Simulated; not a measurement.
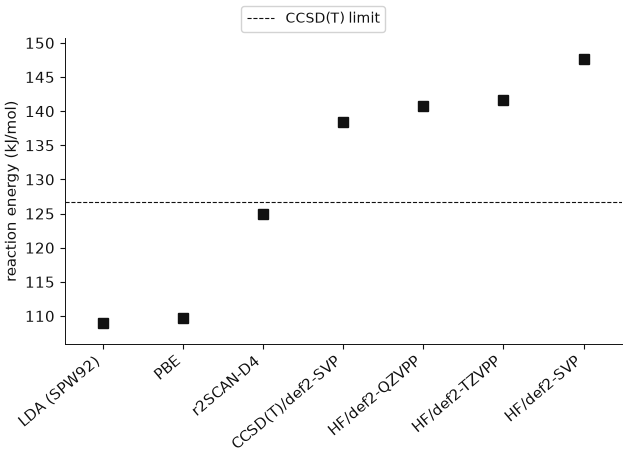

Electronic reaction energy of InH₂SF ([F][InH][SH]) + GeSiH₅SCl (Cl[SiH2][S][GeH3]) → InGeH₄F ([F][InH][GeH3]) + SiH₃S₂Cl (SS[SiH2]Cl) (SMILES in brackets) at several levels (functionals in def2-TZVPP unless a basis is named), isolated molecules at PBE0-D4 triple-zeta geometries, minima by their frequencies, no zero-point or thermal terms. The line is frozen-core CCSD(T) at the basis limit (MP2 extrapolated from triple and quadruple zeta, plus CCSD(T) less MP2 in a smaller set). No dispersion term is added to PBE. The distance of CCSD(T)/def2-SVP and HF/def2-SVP to the limit includes basis error. Core potentials past Kr. The limit lies 6.0 kJ/mol from CCSD(T)/def2-TZVPP, so the line itself is uncertain by a part of that.

Question: What range do the values span, the line included?

Answer: From 109.0 kJ/mol (LDA (SPW92)) to 147.6 kJ/mol (HF/def2-SVP).

Question: Which level comes closest to the line (CCSD(T) limit), and which misses most?

Answer: Closest r2SCAN-D4 (125.0 kJ/mol), against 126.8 kJ/mol; farthest HF/def2-SVP (147.6 kJ/mol).

Known limits of this run: no scalar relativity up to krypton; outer-core shells are correlated without core-valence functions, which makes the correlated values less sure; spin-orbit coupling is left out, and with In it can shift these values; one conformer of each flexible molecule.
